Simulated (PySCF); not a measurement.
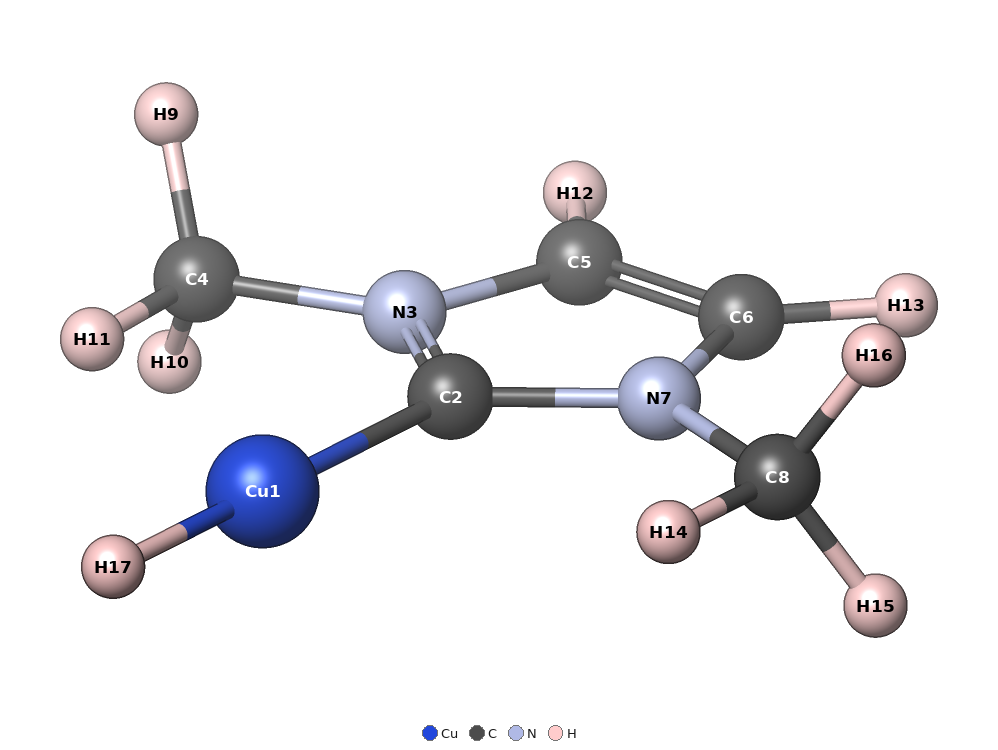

Depth is shown by fading: the farther an atom, the more it takes the colour of the background. Charge 0, singlet. The computed structure is the end point of a PBE0-D3(BJ)/def2-SVP optimisation. No frequency run is at hand to confirm it as a minimum.

**What is the conformation of the ring C2–N3–C5–C6–N7?**

It is planar. The Cremer–Pople amplitude Q is 0.00 Å.

**Give the torsion angles round the ring, beginning with the bond from its second to its third atom.**

0°, 0°, 0°, 0°, 0°.

Run time: the PBE0-D3(BJ)/def2-SVP geometry optimisation behind this (17 atoms in its input) took 3.2 min of wall time on one thread of Arm Neoverse V1, with a peak memory of 0.74 GiB. The host was shared with other jobs.
